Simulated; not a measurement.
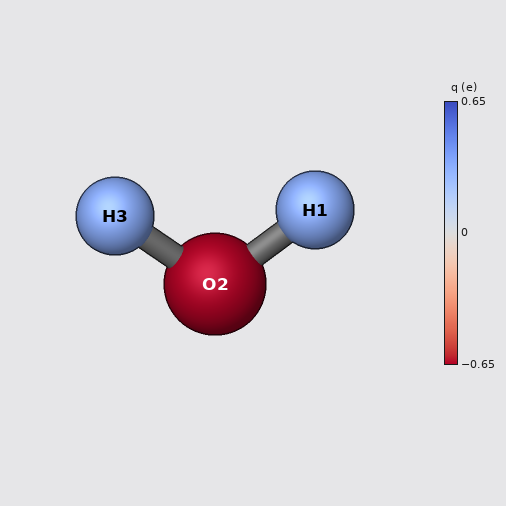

Atoms are coloured by their Mulliken charges. Computed geometry: PBE0-D4/def2-TZVP optimisation. Method: RKS PBE0-D4/def2-TZVP.

List the Mulliken charges.

```
atom  value (e)
  H1       0.32
  O2      −0.65
  H3       0.32
```

Mulliken values depend strongly on the basis set and can even reverse the polarity of a bond.

Time and hardware: the PBE0-D4/def2-TZVP vibrational analysis behind this (3 atoms in its input) took 1.6 s of wall time on 5 threads of AMD EPYC 7R13. The host was shared, so the time is rough. The program was a development build.
